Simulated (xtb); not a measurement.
## Energy and gradient calculation, with input and output: GaH₂O

- system: GaH₂O, multiplicity 2, SMILES [O][GaH2]
- method: GFN2-xTB (xtb 6.7.1)

The geometry was optimised with GFN2-xTB.

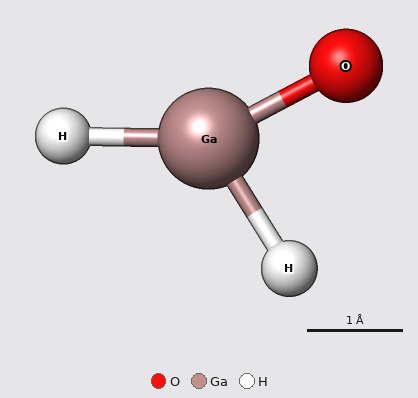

**Figure 1.** The structure as given in the input (ball-and-stick view, seen on its broad side). Sticks mark near contacts. Bond lengths as drawn: Ga–H 1.54 to 1.62 Å and Ga–O 1.65 Å.

### The input (struc.tmol)
```
$coord
     -2.046932440933     -0.968598022438      1.853915814564  o
      0.402398280978      0.061737352492      0.233324484608  ga
     -1.410737243817     -0.197098434798     -2.211300819253  h
      3.160132306428      0.990008619430      0.085510107139  h
$end
```

### File xcontrol
```
$chrg 0
$spin 1
$end
```

Machine: 1 thread of Intel Xeon @ 2.50GHz (Skylake/Cascade Lake), 189 GiB of memory available, shared host.

Command:
```bash
xtb struc.tmol --grad --acc 0.0001 -I xcontrol > struc.out
```

### Output
```
* xtb version 6.7.1
   ID    Z sym.   atoms
    1    8 o      1
    2   31 ga     2
    3    1 h      3, 4

           -------------------------------------------------
          |                Calculation Setup                |
           -------------------------------------------------

          program call               : xtb struc.tmol --grad --acc 0.0001 -I xcontrol
          coordinate file            : struc.tmol
          omp threads                :                     1

           -------------------------------------------------
          |                 G F N 2 - x T B                 |
           -------------------------------------------------

      * Hamiltonian:
        H0-scaling (s, p, d)           1.850000    2.230000    2.230000
        zeta-weighting                 0.500000
      * Dispersion:
        s8                             2.700000
        a1                             0.520000
        a2                             5.000000
        s9                             5.000000
      * Repulsion:
        kExp                           1.500000    1.000000
        rExp                           1.000000
      * Coulomb:
        alpha                          2.000000
        third order                    shell-resolved
        anisotropic                    true
        a3                             3.000000
        a5                             4.000000
        cn-shift                       1.200000
        cn-exp                         4.000000
        max-rad                        5.000000

          ...................................................
          :                      SETUP                      :
          :.................................................:
          :  # basis functions                  16          :
          :  # atomic orbitals                  15          :
          :  # shells                            7          :
          :  # electrons                        11          :
          :  max. iterations                   250          :
          :  Hamiltonian                  GFN2-xTB          :
          :  restarted?                      false          :
          :  GBSA solvation                  false          :
          :  PC potential                    false          :
          :  electronic temp.          300.0000000     K    :
          :  accuracy                    0.0001000          :
          :  -> integral cutoff          0.6500000E+02      :
          :  -> integral neglect         0.1000000E-11      :
          :  -> SCF convergence          0.1000000E-09 Eh   :
          :  -> wf. convergence          0.1000000E-07 e    :
          :  Broyden damping             0.4000000          :
          :  net charge                          0          :
          :  unpaired electrons                  1          :
          ...................................................

 iter      E             dE          RMSdq      gap      omega  full diag
   1     -6.1887638 -0.618876E+01  0.265E+01    4.87       0.0  T
   2     -6.2064460 -0.176823E-01  0.161E+01    4.53       1.0  T
   3     -6.1880583  0.183878E-01  0.243E+00    4.70       1.0  T
   4     -6.2041766 -0.161183E-01  0.192E+00    4.48       1.0  T
   5     -6.2078479 -0.367132E-02  0.359E-01    4.61       1.0  T
   6     -6.2078575 -0.959197E-05  0.272E-01    4.61       1.0  T
   7     -6.2078874 -0.299384E-04  0.283E-02    4.61       1.8  T
   8     -6.2078879 -0.485108E-06  0.171E-02    4.60       2.9  T
   9     -6.2078880 -0.767197E-07  0.687E-03    4.60       7.3  T
  10     -6.2078880 -0.492570E-08  0.227E-04    4.60     220.3  T
  11     -6.2078880 -0.115694E-10  0.173E-04    4.60     288.4  T
  12     -6.2078880 -0.275771E-10  0.466E-05    4.60    1073.9  T
  13     -6.2078880 -0.914824E-13  0.373E-05    4.60    1339.5  T
  14     -6.2078880 -0.270006E-12  0.129E-06    4.60   38863.0  T
  15     -6.2078880 -0.266454E-14  0.212E-07    4.60  100000.0  T
  16     -6.2078880  0.177636E-14  0.520E-08    4.60  100000.0  T
  17     -6.2078880 -0.266454E-14  0.373E-09    4.60  100000.0  T

   *** convergence criteria satisfied after 17 iterations ***

         #    Occupation            Energy/Eh            Energy/eV
      -------------------------------------------------------------
         1        2.0000           -0.6645385             -18.0830
         2        2.0000           -0.5798543             -15.7786
         3        2.0000           -0.4789178             -13.0320
         4        2.0000           -0.4658464             -12.6763
         5        2.0000           -0.4632860             -12.6067
         6        1.0000           -0.4243248             -11.5465 (HOMO)
         7                         -0.2552258              -6.9450 (LUMO)
         8                         -0.1849691              -5.0333
         9                         -0.1387077              -3.7744
        10                         -0.0783951              -2.1332
        11                         -0.0037912              -0.1032
       ...                                ...                  ...
        15                          1.0915855              29.7036
      -------------------------------------------------------------
                  HL-Gap            0.1690989 Eh            4.6014 eV
             Fermi-level           -0.3917748 Eh          -10.6607 eV

 SCC (total)                   0 d,  0 h,  0 min,  0.003 sec
 SCC setup                      ...        0 min,  0.000 sec (  2.617%)
 Dispersion                     ...        0 min,  0.000 sec (  0.654%)
 classical contributions        ...        0 min,  0.000 sec (  0.413%)
 integral evaluation            ...        0 min,  0.000 sec ( 11.023%)
 iterations                     ...        0 min,  0.002 sec ( 66.046%)
 molecular gradient             ...        0 min,  0.000 sec ( 16.025%)
 printout                       ...        0 min,  0.000 sec (  2.866%)

         :::::::::::::::::::::::::::::::::::::::::::::::::::::
         ::                     SUMMARY                     ::
         :::::::::::::::::::::::::::::::::::::::::::::::::::::
         :: total energy              -6.189686931243 Eh    ::
         :: gradient norm              0.000020268412 Eh/a0 ::
         :: HOMO-LUMO gap              4.601416412117 eV    ::
         ::.................................................::
         :: SCC energy                -6.207887986263 Eh    ::
         :: -> isotropic ES            0.037179554404 Eh    ::
         :: -> anisotropic ES          0.006112210793 Eh    ::
         :: -> anisotropic XC         -0.000243599825 Eh    ::
         :: -> dispersion             -0.000930496399 Eh    ::
         :: repulsion energy           0.018201055019 Eh    ::
         :: add. restraining           0.000000000000 Eh    ::
         :: total charge               0.000000000084 e     ::
         :::::::::::::::::::::::::::::::::::::::::::::::::::::

           -------------------------------------------------
          |                Property Printout                |
           -------------------------------------------------

    * Orbital Energies and Occupations

         #    Occupation            Energy/Eh            Energy/eV
      -------------------------------------------------------------
         1        2.0000           -0.6645385             -18.0830
         2        2.0000           -0.5798543             -15.7786
         3        2.0000           -0.4789178             -13.0320
         4        2.0000           -0.4658464             -12.6763
         5        2.0000           -0.4632860             -12.6067
         6        1.0000           -0.4243248             -11.5465 (HOMO)
         7                         -0.2552258              -6.9450 (LUMO)
         8                         -0.1849691              -5.0333
         9                         -0.1387077              -3.7744
        10                         -0.0783951              -2.1332
        11                         -0.0037912              -0.1032
        12                          0.0525108               1.4289
        13                          0.5537198              15.0675
        14                          0.6991031              19.0236
        15                          1.0915855              29.7036
      -------------------------------------------------------------
                  HL-Gap            0.1690989 Eh            4.6014 eV
             Fermi-level           -0.3917748 Eh          -10.6607 eV

     #   Z          covCN         q      C6AA      α(0)
     1   8 o        0.759    -0.313    20.049     6.001
     2  31 ga       2.548     0.153   214.860    32.872
     3   1 h        0.881     0.115     1.659     2.016
     4   1 h        0.908     0.045     2.390     2.418

 Mol. C6AA /au·bohr⁶  :        465.384207
 Mol. C8AA /au·bohr⁸  :      33598.532339
 Mol. α(0) /au        :         43.307146

Wiberg/Mayer (AO) data.
largest (>0.10) Wiberg bond orders for each atom

 ---------------------------------------------------------------------------
     #   Z sym  total        # sym  WBO       # sym  WBO       # sym  WBO
 ---------------------------------------------------------------------------
     1   8 o    2.212 --     2 ga   1.778     3 h    0.265     4 h    0.168
     2  31 ga   3.089 --     1 o    1.778     4 h    0.760     3 h    0.550
     3   1 h    0.883 --     2 ga   0.550     1 o    0.265
     4   1 h    0.996 --     2 ga   0.760     1 o    0.168
 ---------------------------------------------------------------------------

Topologies differ in total number of bonds
Writing topology from bond orders to xtbtopo.mol

molecular dipole:
                 x           y           z       tot (Debye)
 q only:        0.680       0.334      -0.795
   full:        1.261       0.546      -0.946       4.242
molecular quadrupole (traceless):
                xx          xy          yy          xz          yz          zz
 q only:       -0.236      -0.666       0.311       2.358       0.926      -0.075
  q+dip:        0.649      -0.233      -0.262       2.739       1.008      -0.387
   full:       -2.709      -2.704       2.603       3.615       1.751       0.106

           -------------------------------------------------
          | TOTAL ENERGY               -6.189686931243 Eh   |
          | GRADIENT NORM               0.000020268412 Eh/α |
          | HOMO-LUMO GAP               4.601416412117 eV   |
           -------------------------------------------------

------------------------------------------------------------------------
------------------------------------------------------------------------
 total:
 *  cpu-time:     0 d,  0 h,  0 min,  0.016 sec
 * ratio c/w:     0.997 speedup
 SCF:
 *  cpu-time:     0 d,  0 h,  0 min,  0.003 sec
 * ratio c/w:     0.999 speedup
```

### Standard error
```
normal termination of xtb
```

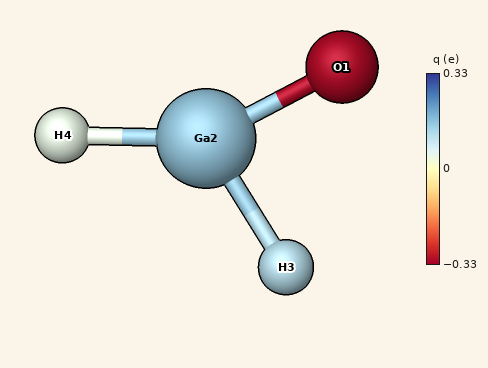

**Figure 2.** Mulliken charges, as the colour of each atom (ball-and-stick view, seen on its broad side; atoms are numbered from 1 in the order of the input). By element: O −0.31, Ga +0.15 and H +0.04 to +0.12 e.

### Results in brief

- outcome: converged
- electrons treated: 11
- total energy: −6.189687 hartree
- dispersion energy: −0.000930 hartree
- basis functions: 16
- largest force: 0.001 eV/Å
- dipole moment: 4.24 D
- peak memory: 0.072 GiB

The record of the run, not the program, notes: no spin polarisation: high-spin states lie too high.
